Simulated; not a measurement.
**CrSb2C2: one candidate of a structure search**

Where does this trial cell of CrSb2C2 go when cell and atoms are let free?

Computed with an electronic-structure code (DFT PBE, scalar-relativistic, plane waves, PAW, unless a step's input says otherwise).

### Step 1. The starting structure

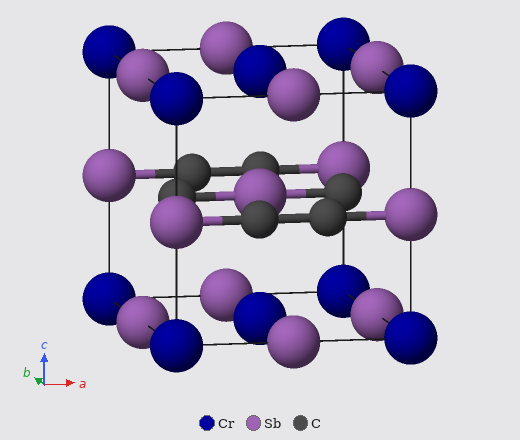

Start, viewed slightly off an axis; chromium blue, antimony purple, carbon dark grey. Atoms on the faces are drawn again on the opposite ones. The cell drawn here is the conventional one.

As a file:

```cif
data_structure
_symmetry_space_group_name_H-M 'Cmmm'
_symmetry_Int_Tables_number 65
_cell_length_a 5.2354
_cell_length_b 6.9050
_cell_length_c 5.4580
_cell_angle_alpha 90.000
_cell_angle_beta 90.000
_cell_angle_gamma 90.000
_cell_volume 197.31
loop_
_atom_site_label
_atom_site_type_symbol
_atom_site_symmetry_multiplicity
_atom_site_Wyckoff_symbol
_atom_site_fract_x
_atom_site_fract_y
_atom_site_fract_z
_atom_site_occupancy
Cr1 Cr 2 a 0.00000 0.00000 0.00000 1
Sb1 Sb 2 b 0.50000 0.00000 0.00000 1
Sb2 Sb 2 d 0.00000 0.00000 0.50000 1
C1 C 4 h 0.35380 0.00000 0.50000 1
```

Recipe of the guess: random cell by space group and Wyckoff sites (Cmmm, No. 65). The dimensions are guesses.

### Step 2. A first look at the guess

File input.yaml:

```yaml
crystal:
  lattice:
    - [2.61771299, -3.45252203, 0.0]
    - [2.61771299, 3.45252203, 0.0]
    - [0.0, 0.0, 5.45801913]
  atoms:
    - { symbol: Cr, position: [0.0, 0.0, 0.0], spin: 3.0 }
    - { symbol: Sb, position: [0.5, 0.5, 0.0] }
    - { symbol: Sb, position: [0.0, 0.0, 0.5] }
    - { symbol: C, position: [0.35379608, 0.35379608, 0.5] }
    - { symbol: C, position: [0.64620392, 0.64620392, 0.5] }
basis:
  ecutwfc: 420
kpoints:
  mp_grid: { grid: [4, 4, 4] }
hamiltonian:
  xc: pbe
scf:
  occupations: { method: gaussian, width: 0.1 }
  lower_state_search: "off"
output:
  forces: true
  stress: true
  eigenvalues: true
  populations: true
magnetization:
  spin_polarized: true
```

Command:

```
dft run input.yaml --threads 1 --pin off --max-ram 2560MiB --backend cpu --events-out ev --progress --plain --runs-dir out
```

Log, shortened:

```text
Warning: RAYON_NUM_THREADS=1 ignored (pool sized by the plan → 1); use --threads N
[...]
Pseudopotentials: kind: paw
Pseudopotential: Cr, paw, valence charge 14, recommended cutoff 420 eV (normal), Cr.paw
Pseudopotential: Sb, paw, valence charge 15, recommended cutoff 420 eV (normal), Sb.paw
Pseudopotential: C, paw, valence charge 4, recommended cutoff 420 eV (normal), C.paw
Functional definition: PBE
[...]
Crystal: 5 atoms, lattice volume = 98.656 Å³
Basis set: ecut = 420 eV, 1937 PW (Γ), exchange–correlation on 60×60×80 points (8 copies of the dense FFT grid, shifted against one another)
Bands: 33, of which v1, the nominal top of the filled ones, is band 26 counted from 1 (25 counted from 0)
Symmetry: 8 space group operations
Space group: Cmmm (ITA 65), of the structure as read, at distance tolerance 4.6e-5 Å
Magnetic group: BNS 65.481 (UNI 579), of the structure as read, at distance tolerance 4.6e-5 Å
k-points: 21 of 64
[...]
Starting moments: Σ|m| = 3 μB on 1 of 5 sites
[...]
SCF iter   1: F=—  HF=-16839.959466 eV  |F-HF|=—  |Δ(HF+E_count)|=         —  Δρ=5.61e-2 (↑5.61e-2 ↓2.69e-2)  dr2=9.31e0  dr2_m=4.60e-1  M=3.164 μB ∫|m|=3.580 μB  β_m=0.30  ethr=3.10e-3  ⟨swp⟩=6.1  Hψ=5734  notcnv=0
[...]
spin=Collinear: Kerker preconditioning applied to the charge; magnetization (m = ρ↑ − ρ↓) channel mixes plain (no charge-response kernel on spin).
[...]
SCF converged after 13 iterations
Magnetization: 3.2369 μB (27.6185 up, 24.3815 down)
Absolute magnetization: 4.0796 μB (∫|ρ↑−ρ↓|, with the PAW one-centre terms)
Spin contamination: 0.3337 ħ² per cell (⟨S²⟩ above its minimum at these occupations)
Per-site moments (μB) at R_I (Å): [(3.1026224621398835, 1.079806608375), (-0.16087862930563604, 1.079806608375), (-0.005911467015604459, 0.7640626904023401), (0.03146790173410744, 0.6314878359453194), (0.03146790173410753, 0.6314878359453194)]
Free energy (F): -16838.851961 eV
[...]
E sigma→0 (E₀):  -16838.845394 eV
Entropy (-TS):   -0.013136 eV (-2.627 meV/atom)
Fermi energy:    9.116311 eV
[...]
--- Forces (eV/Å), atoms counted from 1 ---
  atom   1  Cr     0.00000000     0.00000000     0.00000000
  atom   2  Sb     0.00000000     0.00000000     0.00000000
  atom   3  Sb     0.00000000     0.00000000     0.00000000
  atom   4  C     11.99202455     0.00000000    -0.00000000
  atom   5  C    -11.99202455    -0.00000000     0.00000000
[...]
--- Stress (GPa, compression-positive) ---
       24.127649       0.000000      -0.000000
        0.000000      -4.224489       0.000000
       -0.000000       0.000000       1.373637
  P = ⅓ Tr σ = 7.0923 GPa (70.923 kbar)
--- Band table (eV; the first three rows and the last of 42) ---
[...]
--- Löwdin populations: 5 sites ---
  site symbol       q [e]    m [muB]
     0     Cr     13.6698     3.6046
     1     Sb     14.8763    -0.4423
     2     Sb     14.1679    -0.0549
     3      C      4.5298     0.0492
     4      C      4.5298     0.0492
  spilling = 0.004356 (of n_electrons = 52.000000)
```

Run time: 8.6 s. Hardware: 1 thread of Intel Xeon at 2.60GHz (Ice Lake), shared host; peak memory 0.48 GiB.

By site:

```
atom  moment in the atom's sphere (μB)  Löwdin electrons
 Cr1                              3.10             13.67
 Sb2                             -0.16             14.88
 Sb3                             -0.01             14.17
  C4                              0.03              4.53
  C5                              0.03              4.53
```

The Löwdin counts miss 0.23 of the 52 electrons, which the atomic orbitals do not span, so they are no charges.

Read-out: pressure 7.1 GPa, largest force 11.99 eV/Å, gap on this mesh none (metal). A cheap, loose relaxation comes first.

### Step 3. Rough relaxation on the coarse mesh

input.yaml, as its differences from that of step 2:

```diff
@@ -27 +27,6 @@
   spin_polarized: true
+relax:
+  adjacent_minimum: "off"
+  f_tol: 0.04
+  max_steps: 70
+  cell: { stress_tol: 0.4 }
```

Command:

```
dft run input.yaml --threads 1 --pin off --max-ram 2560MiB --backend cpu --events-out ev --progress --plain --runs-dir out
```

Log:

```text
Warning: RAYON_NUM_THREADS=1 ignored (pool sized by the plan → 1); use --threads N
Engine: dft, x86_64-unknown-linux-gnu
[... 5 set-up lines as earlier in the session ...]
  parameter kappa = 0.804
  parameter beta = 0.06672455060314922
  exchange = pbe_x(kappa = kappa, mu = beta*pi^2/3)
  correlation = pbe_c(beta = beta)
Crystal: 5 atoms, lattice volume = 98.656 Å³
Basis set: ecut = 420 eV, 1937 PW (Γ), exchange–correlation on 60×60×80 points (8 copies of the dense FFT grid, shifted against one another)
Bands: 33, of which v1, the nominal top of the filled ones, is band 26 counted from 1 (25 counted from 0)
[... 2 set-up lines as earlier in the session ...]
Magnetic group: BNS 65.481 (UNI 579), of the structure as read, at distance tolerance 4.6e-5 Å
k-points: 21 of 64
Non-local potential: Cr, projectors of the file, l = 0: 3, l = 1: 2, l = 2: 3, l = 3: 1
Non-local potential: Sb, projectors of the file, l = 0: 2, l = 1: 2, l = 2: 2, l = 3: 2
Non-local potential: C, projectors of the file, l = 0: 2, l = 1: 2, l = 2: 1
PAW form: soft (Blöchl's): semilocal exchange-correlation on the pseudo side does not see the compensation charge
PAW one-centre angular grid: Cr, 590 points (default); XC on 64 Gauss nodes
PAW one-centre angular grid: Sb, 590 points (default); XC on 64 Gauss nodes
PAW one-centre angular grid: C, 110 points (default); XC on 64 Gauss nodes
Initial density: superposition of atomic densities (chi_scale 0.1, normalization cell, long waves kept (reshape's long-wave potential 0.15 eV rms))
Starting moments: Σ|m| = 3 μB on 1 of 5 sites
Initial wavefunctions: pseudopotential atomic-orbital guess
Functional: x = pbe(κ = 0.804, μ = 0.2195149727645171), c = pbe(β = 0.06672455060314922)
SCF iter   1: F=—  HF=-16839.959466 eV  |F-HF|=—  |Δ(HF+E_count)|=         —  Δρ=5.61e-2 (↑5.61e-2 ↓2.69e-2)  dr2=9.31e0  dr2_m=4.60e-1  M=3.164 μB ∫|m|=3.580 μB  β_m=0.30  ethr=3.10e-3  ⟨swp⟩=6.1  Hψ=5734  notcnv=0
preconditioner: auto → Kerker (q_TF=auto, 2.452 Å⁻¹)  [metal: Δε(μ)=0.037 eV  Ē_g=7.048 eV  σ=0.100 eV  W_gap=0.20  n_scr=24 (ndim 8)  ℏωp=18.3 eV  f_vac=0.000  D(μ)=2.72/eV (n_scr^D=20)]
spin=Collinear: Kerker preconditioning applied to the charge; magnetization (m = ρ↑ − ρ↓) channel mixes plain (no charge-response kernel on spin).
SCF iter   2: F=—  HF=-16839.250382 eV  |F-HF|=—  |Δ(HF+E_count)|=   7.09e-1  Δρ=2.95e-2 (↑2.71e-2 ↓2.95e-2)  dr2=2.87e0  dr2_m=6.46e-2  M=2.996 μB ∫|m|=3.496 μB  β_m=0.30  ethr=3.10e-3  ⟨swp⟩=3.0  Hψ=3119  notcnv=0  defer=58
SCF iter   3: F=—  HF=-16839.026677 eV  |F-HF|=—  |Δ(HF+E_count)|=   2.24e-1  Δρ=2.49e-2 (↑2.49e-2 ↓1.66e-2)  dr2=1.42e0  dr2_m=2.23e-1  M=3.299 μB ∫|m|=3.805 μB  β_m=0.30  ethr=3.10e-3  ⟨swp⟩=2.2  Hψ=1907  notcnv=0  defer=56
SCF iter   4: F=—  HF=-16838.832154 eV  |F-HF|=—  |Δ(HF+E_count)|=   1.95e-1  Δρ=1.25e-2 (↑1.16e-2 ↓1.25e-2)  dr2=2.97e-1  dr2_m=1.04e-1  M=3.236 μB ∫|m|=3.855 μB  β_m=0.30  ethr=2.73e-3  ⟨swp⟩=2.3  Hψ=2078  notcnv=0  defer=64
Mixer restart at iter 4: flushing history
spin-set hold released at iteration 4 (the charge has settled, or the pull on large starting moments outlasts its swing): the magnetisation degrees of freedom join the quasi-Newton model from the next iteration; the mixer history was flushed
SCF iter   5: F=—  HF=-16838.837078 eV  |F-HF|=—  |Δ(HF+E_count)|=   4.92e-3  Δρ=9.76e-3 (↑7.15e-3 ↓9.76e-3)  dr2=1.36e-1  dr2_m=5.03e-2  M=3.217 μB ∫|m|=3.883 μB  β_m=0.63  ethr=5.71e-4  ⟨swp⟩=1.4  Hψ=1518  notcnv=0  defer=59
SCF iter   6: F=—  HF=-16838.889119 eV  |F-HF|=—  |Δ(HF+E_count)|=   5.20e-2  Δρ=1.60e-2 (↑1.60e-2 ↓3.01e-3)  dr2=5.09e-1  dr2_m=4.70e-2  M=3.322 μB ∫|m|=4.090 μB  β_m=0.37  ethr=2.62e-4  ⟨swp⟩=2.0  Hψ=2648  notcnv=0  defer=59  recentre
SCF iter   7: F=—  HF=-16838.851523 eV  |F-HF|=—  |Δ(HF+E_count)|=   3.76e-2  Δρ=2.32e-3 (↑1.99e-3 ↓2.32e-3)  dr2=1.69e-2  dr2_m=2.58e-3  M=3.232 μB ∫|m|=4.020 μB  β_m=0.55  ethr=2.62e-4  ⟨swp⟩=2.1  Hψ=1987  notcnv=0  defer=59
SCF iter   8: F=—  HF=-16838.851543 eV  |F-HF|=—  |Δ(HF+E_count)|=   1.93e-5  Δρ=6.58e-4 (↑5.16e-4 ↓6.58e-4)  dr2=2.75e-3  dr2_m=7.70e-5  M=3.242 μB ∫|m|=4.077 μB  β_m=0.78  ethr=3.26e-5  ⟨swp⟩=2.0  Hψ=1942  notcnv=0  defer=59
SCF iter   9: F=—  HF=-16838.851841 eV  |F-HF|=—  |Δ(HF+E_count)|=   2.98e-4  Δρ=2.53e-4 (↑2.51e-4 ↓2.53e-4)  dr2=3.64e-4  dr2_m=1.77e-5  M=3.239 μB ∫|m|=4.078 μB  β_m=0.89  ethr=5.29e-6  ⟨swp⟩=1.9  Hψ=1446  notcnv=0  defer=59
SCF iter  10: F=—  HF=-16838.851949 eV  |F-HF|=—  |Δ(HF+E_count)|=   1.08e-4  Δρ=1.70e-4 (↑1.70e-4 ↓5.85e-5)  dr2=5.71e-5  dr2_m=4.79e-6  M=3.237 μB ∫|m|=4.076 μB  β_m=0.94  ethr=7.00e-7  ⟨swp⟩=2.0  Hψ=1820  notcnv=0  defer=59
SCF iter  11: F=—  HF=-16838.851961 eV  |F-HF|=—  |Δ(HF+E_count)|=   1.23e-5  Δρ=4.40e-5 (↑4.40e-5 ↓1.70e-5)  dr2=3.03e-6  dr2_m=3.57e-7  M=3.237 μB ∫|m|=4.076 μB  β_m=0.89  ethr=1.10e-7  ⟨swp⟩=1.7  Hψ=1398  notcnv=0  defer=59
SCF iter  12: F=—  HF=-16838.851961 eV  |F-HF|=—  |Δ(HF+E_count)|=   1.02e-7  Δρ=1.35e-5 (↑1.35e-5 ↓7.25e-6)  dr2=3.26e-7  dr2_m=4.58e-8  M=3.237 μB ∫|m|=4.075 μB  β_m=0.94  ethr=5.83e-9  ⟨swp⟩=2.0  Hψ=2130  notcnv=0  defer=59
SCF iter  13: F=-16838.851961 eV  HF=-16838.851961 eV  |F-HF|=3.50e-9  |Δ(HF+E_count)|=   6.71e-8  Δρ=3.86e-6 (↑3.86e-6 ↓2.23e-6)  dr2=1.14e-8  dr2_m=6.76e-9  M=3.237 μB ∫|m|=4.075 μB  ethr=1.92e-10  ⟨swp⟩=9.4  Hψ=5343  notcnv=0
SCF 1 converged in 13 iterations: F = -16838.851961 eV  dr2 = 1.14e-8
relax step   1: F+E_penalty+E_count = -16838.85196135 eV  Δ(F+E_penalty+E_count) = +0.000e0 eV  max|allowed force component| = 1.199e1 eV/Å  Δτ_max = 0.0000 Å  P = +7.092 GPa  Ω = 98.656 Å³  (13 SCF iters, dr2 threshold 1.00e-7 eV, accepted)
[... from here on, the SCF cycles and remarks between the steps are left out ...]
relax step   2: F+E_penalty+E_count = -16841.28719066 eV  Δ(F+E_penalty+E_count) = -2.435e0 eV  max|allowed force component| = 7.305e0 eV/Å  Δτ_max = 0.0977 Å  P = +2.787 GPa  Ω = 97.840 Å³  energy of the carried Pulay correction = +7.350e-4 eV  (9 SCF iters, dr2 threshold 5.00e-7 eV, accepted)
relax step   3: F+E_penalty+E_count = -16841.17887976 eV  Δ(F+E_penalty+E_count) = +1.083e-1 eV  max|allowed force component| = 1.957e1 eV/Å  Δτ_max = 0.1524 Å  P = +15.418 GPa  Ω = 93.813 Å³  energy of the carried Pulay correction = +4.455e-3 eV  (11 SCF iters, dr2 threshold 5.00e-7 eV, rejected (line search))
relax step   4: F+E_penalty+E_count = -16842.05269345 eV  Δ(F+E_penalty+E_count) = -7.655e-1 eV  max|allowed force component| = 4.403e0 eV/Å  Δτ_max = 0.0430 Å  P = +1.664 GPa  Ω = 98.968 Å³  energy of the carried Pulay correction = -2.799e-4 eV  (12 SCF iters, accepted)
relax step   5: F+E_penalty+E_count = -16842.48900020 eV  Δ(F+E_penalty+E_count) = -4.363e-1 eV  max|allowed force component| = 1.941e0 eV/Å  Δτ_max = 0.0528 Å  P = +2.859 GPa  Ω = 99.158 Å³  energy of the carried Pulay correction = -4.493e-4 eV  (10 SCF iters, dr2 threshold 5.00e-7 eV, accepted)
relax step   6: F+E_penalty+E_count = -16842.80843884 eV  Δ(F+E_penalty+E_count) = -3.194e-1 eV  max|allowed force component| = 1.675e-1 eV/Å  Δτ_max = 0.0010 Å  P = +0.977 GPa  Ω = 96.304 Å³  energy of the carried Pulay correction = +2.136e-3 eV  (10 SCF iters, dr2 threshold 5.00e-7 eV, accepted)
relax step   7: F+E_penalty+E_count = -16842.97404688 eV  Δ(F+E_penalty+E_count) = -1.656e-1 eV  max|allowed force component| = 1.363e-1 eV/Å  Δτ_max = 0.0068 Å  P = +0.839 GPa  Ω = 93.212 Å³  energy of the carried Pulay correction = +5.024e-3 eV  (10 SCF iters, dr2 threshold 5.00e-7 eV, accepted)
relax step   8: F+E_penalty+E_count = -16843.02569540 eV  Δ(F+E_penalty+E_count) = -5.165e-2 eV  max|allowed force component| = 2.708e-1 eV/Å  Δτ_max = 0.0048 Å  P = +0.575 GPa  Ω = 91.651 Å³  energy of the carried Pulay correction = +6.518e-3 eV  (9 SCF iters, dr2 threshold 5.00e-7 eV, accepted)
relax step   9: F+E_penalty+E_count = -16843.03158995 eV  Δ(F+E_penalty+E_count) = -5.895e-3 eV  max|allowed force component| = 1.027e-1 eV/Å  Δτ_max = 0.0011 Å  P = -0.441 GPa  Ω = 93.544 Å³  energy of the carried Pulay correction = +4.709e-3 eV  (9 SCF iters, dr2 threshold 5.00e-7 eV, accepted)
relax step  10: F+E_penalty+E_count = -16843.03392002 eV  Δ(F+E_penalty+E_count) = -2.330e-3 eV  max|allowed force component| = 1.938e-2 eV/Å  Δτ_max = 0.0006 Å  P = +0.021 GPa  Ω = 92.841 Å³  energy of the carried Pulay correction = +5.377e-3 eV  (7 SCF iters, dr2 threshold 5.00e-7 eV, accepted)
relax step  11: F+E_penalty+E_count = -16843.06461220 eV  Δ(F+E_penalty+E_count) = -3.069e-2 eV  max|allowed force component| = 5.448e-2 eV/Å  Δτ_max = 0.0000 Å  P = +0.449 GPa  Ω = 92.841 Å³  stress off target by 1.14e0 GPa  SCF on the basis re-selected at this cell (its energy is not comparable with the rows above)  (7 SCF iters)
relax step  12: F+E_penalty+E_count = -16843.06568823 eV  Δ(F+E_penalty+E_count) = -1.076e-3 eV  max|allowed force component| = 7.167e-3 eV/Å  Δτ_max = 0.0035 Å  P = -0.136 GPa  Ω = 93.685 Å³  energy of the carried Pulay correction = -7.427e-4 eV  (6 SCF iters, dr2 threshold 5.00e-7 eV, accepted)
relax step  13: F+E_penalty+E_count = -16843.06651279 eV  Δ(F+E_penalty+E_count) = -8.246e-4 eV  max|allowed force component| = 6.709e-3 eV/Å  Δτ_max = 0.0000 Å  P = -0.128 GPa  Ω = 93.685 Å³  stress off target by 2.49e-1 GPa  SCF on the basis re-selected at this cell (its energy is not comparable with the rows above)  (5 SCF iters)
basis re-selected at this cell: Δ(F+E_penalty+E_count) = -8.246e-4 eV, ΔP = +0.008 GPa vs the last step (what re-selecting the basis moved, of the pressure what is left beyond the Pulay correction that the steps carried, after the strain that the cell walked since its last selection, with what the two solves' SCF thresholds leave and, on support functions, any second-order correction that the steps lacked; it is no measure of the basis error at this ecutwfc). This SCF's stress stands 2.49e-1 GPa from its target on what of the cell is left free (relax.cell.stress_tol is 4.00e-1 GPa) and its largest allowed force component is 6.71e-3 eV/Å (relax.f_tol is 4.00e-2 eV/Å): within both
SCF converged after 5 iterations
Magnetization: 3.3105 μB (27.6552 up, 24.3448 down)
Absolute magnetization: 3.9743 μB (∫|ρ↑−ρ↓|, with the PAW one-centre terms)
Spin contamination: 0.2362 ħ² per cell (⟨S²⟩ above its minimum at these occupations)
Per-site moments (μB) at R_I (Å): [(3.280327828438781, 1.1481383926081061), (-0.1538172285377722, 1.1481383926081061), (-0.03391804546039951, 0.9825849816234389), (0.008841191075298635, 0.5276289620270708), (0.008841191075298628, 0.5276289620270708)]
Free energy (F): -16843.066513 eV
Harris-Foulkes:  -16843.066513 eV  (|F-HF|=9.28e-10)
Internal energy: -16843.058558 eV  (E = F + TS)
E sigma→0 (E₀):  -16843.062535 eV
Entropy (-TS):   -0.007955 eV (-1.591 meV/atom)
Fermi energy:    10.122622 eV
--- Per-component energies (eV) ---
  E_band       = -579.935233
  E_kinetic    = 924.819063
  E_local      = -5078.673316  (includes V_loc(G=0)·N_el)
  E_nonlocal   = 865.440781
  E_hartree    = 2218.611335
  E_xc         = -507.685953
  E_vxc        = -482.807371  (∫ρ·V_xc dr)
  E_paw        = -10547.212975  (= ΣΔE_a)
  E_vpaw       = -1245.937252  (= ΣTr[D̂ρ^β])
  E_aug_tail   = 0.000363  (compensation charges beyond the density's cutoff)
  E_ewald      = -4718.357857
  E_smearing   = -0.007955  (= −TS)
  E_closure    = -0.000000  (closes the sum)
  Σ components = -16843.066513   (vs F -16843.066513, Δ=0.00e0)
--- Forces (eV/Å), atoms counted from 1 ---
  atom   1  Cr     0.00000000     0.00000000     0.00000000
  atom   2  Sb    -0.00000000     0.00000000     0.00000000
  atom   3  Sb    -0.00000000    -0.00000000     0.00000000
  atom   4  C     -0.00670906     0.00000000     0.00000000
  atom   5  C      0.00670906    -0.00000000    -0.00000000
  max |Σ_I F_I| component: 1.39e-17 eV/Å
--- Stress (GPa, compression-positive) ---
       -0.200080       0.000000      -0.000000
        0.000000       0.065286      -0.000000
       -0.000000      -0.000000      -0.249309
  P = ⅓ Tr σ = -0.1280 GPa (-1.280 kbar)
--- Band table (eV; the first three rows and the last of 42) ---
  k-point 0 ↑: bands = ["-62.5262", "-33.9325", "-33.9119", "-33.8630", "-19.4349", "-19.4234", "-19.2061", "-19.1676", "-19.1269", "-18.9753", "-18.9111", "-18.8656", "-18.6764", "-18.6604", "-5.5782", "-0.0407", "1.1641", "3.3370", "3.8148", "5.3562", "8.1549", "8.1960", "8.7272", "8.7327", "9.0492", "9.2118", "9.9009", "9.9987", "10.4988", "10.6225", "12.6828", "12.8890", "12.9124"]
[... 3 lines left out ...]
--- Relaxed structure (11 steps of the walk, 10 accepted, 2 SCFs on fresh bases) ---
  F+E_penalty+E_count = -16843.06651279 eV   max|allowed force component| = 6.709e-3 eV/Å   (the final SCF, on the basis selected at the relaxed cell)
  cell:  # Å, volume = 93.6854 Å³
    - [3.0215744548775136, -2.783365800262075, -2.5394327121176644e-17]
    - [3.0215744548775136, 2.783365800262075, -2.539432712117667e-17]
    - [-5.294802132637927e-17, -2.0474353783584548e-32, 5.569781225595022]
  atoms:
    - { symbol: Cr, position: [-1.060298654652316e-18, -1.060298654652316e-18, 7.057248787573362e-35] }
    - { symbol: Sb, position: [0.5, 0.5, -7.703719777548943e-34] }
    - { symbol: Sb, position: [-1.0602986546523175e-18, -1.060298654652316e-18, 0.5] }
    - { symbol: C, position: [0.39416936988427853, 0.39416936988427853, 0.5] }
    - { symbol: C, position: [0.6058306301157216, 0.6058306301157216, 0.5] }
--- Löwdin populations: 5 sites ---
  site symbol       q [e]    m [muB]
     0     Cr     13.5590     3.6933
     1     Sb     15.0061    -0.3397
     2     Sb     14.5083    -0.0983
     3      C      4.3579     0.0169
     4      C      4.3579     0.0169
  spilling = 0.004057 (of n_electrons = 52.000000)
```

Wall time 93 s (1 thread of Intel Xeon at 2.60GHz (Ice Lake), shared host); peak memory 0.52 GiB.

Relaxation path:

```
step  E - E(step 1) (eV/cell)  largest force component (eV/Å)  pressure (GPa)  volume (Å³)
   1                   0.0000                         11.9920            7.09        98.66
   2                  -2.4352                          7.3054            2.79        97.84
   3                  -2.3269                         19.5717           15.42        93.81
   4                  -3.2007                          4.4034            1.66        98.97
   5                  -3.6370                          1.9406            2.86        99.16
   6                  -3.9565                          0.1675            0.98        96.30
   7                  -4.1221                          0.1363            0.84        93.21
   8                  -4.1737                          0.2708            0.57        91.65
   9                  -4.1796                          0.1027           -0.44        93.54
  10                  -4.1820                          0.0194            0.02        92.84
  11                  -4.2127                          0.0545            0.45        92.84
  12                  -4.2137                          0.0072           -0.14        93.69
  13                  -4.2146                          0.0067           -0.13        93.69
```

Step 1 is the start. Steps 11, 13 each repeat the geometry before them on a plane-wave basis chosen anew, so the energy can jump there without any move. Step 3 was tried and not accepted.

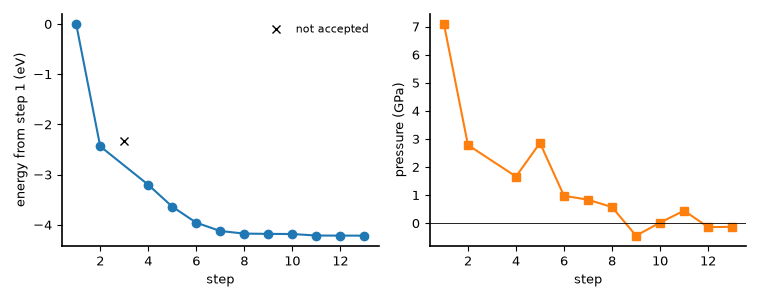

Energy and pressure along the relaxation.

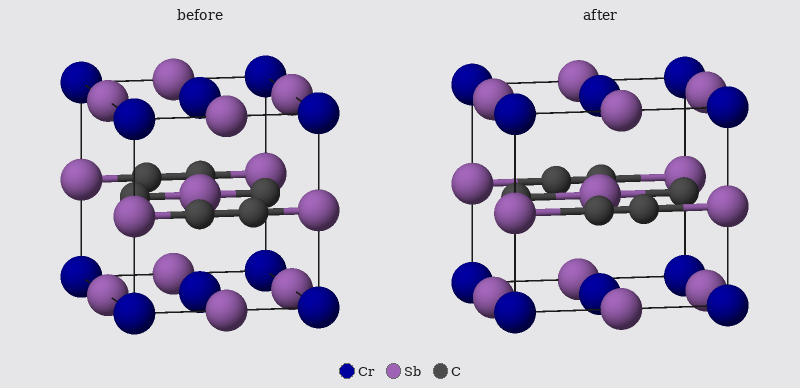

The structure before (left) and after (right) the relaxation, drawn at the same scale.

Lengths and angles in the start's conventional setting:

|  | before | after | change |
| --- | --- | --- | --- |
| a (Å) | 5.235 | 6.043 | +15.4 % |
| b (Å) | 6.905 | 5.567 | -19.4 % |
| c (Å) | 5.458 | 5.570 | +2.0 % |
| volume (Å³/atom) | 19.73 | 18.74 | -5.0 % |
| shortest distance (Å) | 1.531 | 1.279 | -16.4 % |
| space group (0.01 Å) | Cmmm | Cmmm | same |

Forces and stress were held to the start's 8 operations: a distortion of lower symmetry was not tested.

Site by site:

```
atom  moment in the atom's sphere (μB)  Löwdin electrons
 Cr1                              3.28             13.56
 Sb2                             -0.15             15.01
 Sb3                             -0.03             14.51
  C4                              0.01              4.36
  C5                              0.01              4.36
```

The Löwdin counts miss 0.21 of the 52 electrons, which the atomic orbitals do not span, so they are no charges.

(Part 1 of 2 ends here.)
